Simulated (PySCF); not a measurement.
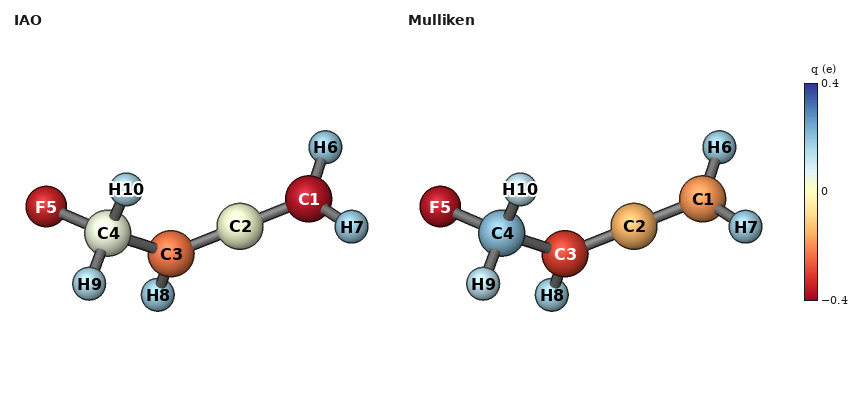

Atomic charges of one calculation by 2 schemes, on one colour scale. The computed structure is the end point of a PBE0-D3(BJ)/def2-SVP optimisation. No frequency run is at hand to confirm it as a minimum. Level of theory: PBE0/pcSseg-1 in acetonitrile (IEF-PCM) (PySCF 2.14.0).

Question. On which atom do the schemes disagree most?

Answer. On C1 (from −0.36 to −0.18 e); C2 (from −0.14 to 0.03 e).

List the charges (e), one line for each set of equivalent atoms.

```csv
atom,IAO,Mulliken
C1,−0.36,−0.18
C2,0.03,−0.14
C3,−0.22,−0.30
C4,0.04,0.20
F5,−0.34,−0.36
H6,0.18,0.18
H7,0.18,0.18
H8,0.18,0.17
H9,0.16,0.13
H10,0.15,0.12
```

The PBE0/pcSseg-1 NMR shielding run behind this (10 atoms in its input) took 11 s of wall time on one thread (processor not recorded).
